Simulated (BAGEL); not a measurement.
**HF/STO-3G (density fitting with qzvpp-jkfit) run of BNH3SF (SMILES NB(F)S)**

Aim: the energy change on altering one bond length of BNH3SF at HF/STO-3G (density fitting with qzvpp-jkfit), from 2 runs. 

Program for the calculation: BAGEL 1.2.2.

2 further runs of the same task are left out: 2 set aside as unsound or not needed.

## Step 1: The molecule

BNH3SF: 7 atoms, total charge 0, spin state singlet. As SMILES, `NB(F)S`. The shape is that of a GFN2-xTB optimisation. This is one conformer, not always the lowest.

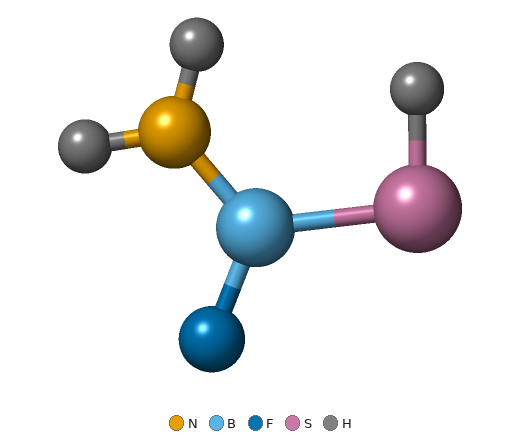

The structure, seen from a chosen angle (nitrogen amber, boron blue, fluorine blue, sulfur pink, hydrogen grey).

## Step 2: The energy at HF/STO-3G (density fitting with qzvpp-jkfit)

hf.json

```json
{ "bagel" : [

{
  "title" : "molecule",
  "basis" : "sto-3g",
  "df_basis" : "qzvpp-jkfit",
  "angstrom" : true,
  "geometry" : [
    { "atom" : "N", "xyz" : [   -0.158770,    0.722100,    0.592520 ] },
    { "atom" : "B", "xyz" : [    0.223960,   -0.562120,    0.225210 ] },
    { "atom" : "F", "xyz" : [    0.639230,   -1.392210,    1.179430 ] },
    { "atom" : "S", "xyz" : [    0.182100,   -1.169880,   -1.481210 ] },
    { "atom" : "H", "xyz" : [   -0.489480,    1.430730,   -0.036570 ] },
    { "atom" : "H", "xyz" : [   -0.125280,    1.022070,    1.551710 ] },
    { "atom" : "H", "xyz" : [   -0.271750,   -0.050680,   -2.031090 ] }
  ]
},
{ "title" : "hf" },
{ "title" : "print", "file" : "orbitals.molden", "orbitals" : true }

]}
```

On the command line:

```bash
$ BAGEL_NUM_THREADS=1 BAGEL hf.json > hf.out
```

What it wrote:

```text
* using 1 threads per process

  ===============================================================
  ===============================================================

  *** Geometry ***

  { "atom" : "N", "xyz" : [     -0.300032,      1.364571,      1.119701 ] },
  { "atom" : "B", "xyz" : [      0.423223,     -1.062253,      0.425585 ] },
  { "atom" : "F", "xyz" : [      1.207970,     -2.630896,      2.228800 ] },
  { "atom" : "S", "xyz" : [      0.344119,     -2.210753,     -2.799081 ] },
  { "atom" : "H", "xyz" : [     -0.924983,      2.703688,     -0.069107 ] },
  { "atom" : "H", "xyz" : [     -0.236745,      1.931432,      2.932307 ] },
  { "atom" : "H", "xyz" : [     -0.513533,     -0.095771,     -3.838204 ] },

  Number of auxiliary basis functions:      411

  Since a DF basis is specified, we compute 2- and 3-index integrals:
    o Being stored without compression. Storage requirement is 0.002 GB

  Number of basis functions:       27
  Number of electrons      :       40

    * METHOD: MOLECULE                             0.06

  *** RHF ***

  === Nuclear Repulsion ===
   147.0208203882

      * DIIS with orbital gradients will be used.

  === RHF iteration (sto-3g) ===
      0       -571.12177535          0.01708783           0.01
      1       -571.19371744          0.00397363           0.01
      2       -571.19740223          0.00078638           0.01
      3       -571.19763290          0.00012386           0.01
      4       -571.19764042          0.00003364           0.01
      5       -571.19764095          0.00000447           0.01
      6       -571.19764096          0.00000118           0.01
      7       -571.19764096          0.00000031           0.01
      8       -571.19764096          0.00000008           0.01
      9       -571.19764096          0.00000002           0.01
     10       -571.19764096          0.00000001           0.01
    * SCF iteration converged.

    * Permanent dipole moment:
           (    0.298891,    -0.939767,    -0.122276) a.u.

    * METHOD: HF                                   0.10

    * METHOD: PRINT                                0.00

  ===============================================================
```

It took 0.32 s on 1 thread of AMD EPYC 9R45 (Zen 5), shared host.

## Step 3: The distorted shape, same level

input.json

```json
{ "bagel" : [

{
  "title" : "molecule",
  "basis" : "sto-3g",
  "df_basis" : "qzvpp-jkfit",
  "angstrom" : true,
  "geometry" : [
    { "atom" : "N", "xyz" : [      -0.350135,       1.364209,       0.776175 ] },
    { "atom" : "B", "xyz" : [       0.223960,      -0.562120,       0.225210 ] },
    { "atom" : "F", "xyz" : [       0.639230,      -1.392210,       1.179430 ] },
    { "atom" : "S", "xyz" : [       0.182100,      -1.169880,      -1.481210 ] },
    { "atom" : "H", "xyz" : [      -0.680845,       2.072839,       0.147085 ] },
    { "atom" : "H", "xyz" : [      -0.316645,       1.664179,       1.735365 ] },
    { "atom" : "H", "xyz" : [      -0.271750,      -0.050680,      -2.031090 ] }
  ]
},

{ "title" : "hf" },

{ "title" : "print", "file" : "orbitals.molden", "orbitals" : true }

]}
```

On the command line:

```bash
$ BAGEL_NUM_THREADS=1 BAGEL input.json > input.out
```

What it wrote:

```text
* using 1 threads per process

  ===============================================================
  ===============================================================

  *** Geometry ***

  { "atom" : "N", "xyz" : [     -0.661659,      2.577981,      1.466758 ] },
  { "atom" : "B", "xyz" : [      0.423223,     -1.062253,      0.425585 ] },
  { "atom" : "F", "xyz" : [      1.207970,     -2.630896,      2.228800 ] },
  { "atom" : "S", "xyz" : [      0.344119,     -2.210753,     -2.799081 ] },
  { "atom" : "H", "xyz" : [     -1.286611,      3.917098,      0.277950 ] },
  { "atom" : "H", "xyz" : [     -0.598372,      3.144843,      3.279365 ] },
  { "atom" : "H", "xyz" : [     -0.513533,     -0.095771,     -3.838204 ] },

  Number of auxiliary basis functions:      411

  Since a DF basis is specified, we compute 2- and 3-index integrals:
    o Being stored without compression. Storage requirement is 0.002 GB

  Number of basis functions:       27
  Number of electrons      :       40

    * METHOD: MOLECULE                             0.06

  *** RHF ***

  === Nuclear Repulsion ===
   133.6400468141

      * DIIS with orbital gradients will be used.

  === RHF iteration (sto-3g) ===
      0       -570.87771527          0.02469454           0.01
      1       -570.99706087          0.01103980           0.01
      2       -571.02135358          0.00160656           0.01
      3       -571.02249929          0.00038043           0.01
      4       -571.02258577          0.00012424           0.01
      5       -571.02259594          0.00003650           0.01
      6       -571.02259681          0.00000687           0.01
      7       -571.02259683          0.00000173           0.01
      8       -571.02259683          0.00000054           0.01
      9       -571.02259683          0.00000016           0.01
     10       -571.02259683          0.00000004           0.01
     11       -571.02259683          0.00000002           0.01
     12       -571.02259683          0.00000001           0.01
    * SCF iteration converged.

    * Permanent dipole moment:
           (    0.037607,     0.033275,     0.351082) a.u.

    * METHOD: HF                                   0.12

    * METHOD: PRINT                                0.00

  ===============================================================
```

It took 0.34 s on 1 thread of AMD EPYC 9R45 (Zen 5), shared host.

## Step 4: Results

Level: HF/STO-3G (density fitting with qzvpp-jkfit).

| quantity | value |
| --- | --- |
| first shape: total energy | -571.19764 Eh |
| first shape: dipole moment | 2.53 D |
| first shape: HOMO energy | -7.27 eV |
| first shape: LUMO energy | 9.95 eV |
| first shape: HOMO–LUMO gap | 17.22 eV |
| distorted shape: total energy | -571.02260 Eh |
| distorted shape: dipole moment | 0.90 D |
| distorted shape: HOMO energy | -6.88 eV |
| distorted shape: LUMO energy | 7.44 eV |
| distorted shape: HOMO–LUMO gap | 14.32 eV |
| energy change with the N1–B2 bond stretched from 1.389 to 2.084 Å | 4.763 eV |

In words: With the N1–B2 bond stretched from 1.389 to 2.084 Å the energy rises by 4.76 eV (110 kcal/mol). The first shape isn't relaxed at this level, so the change isn't measured from a minimum. The minimal basis adds a large error of its own.
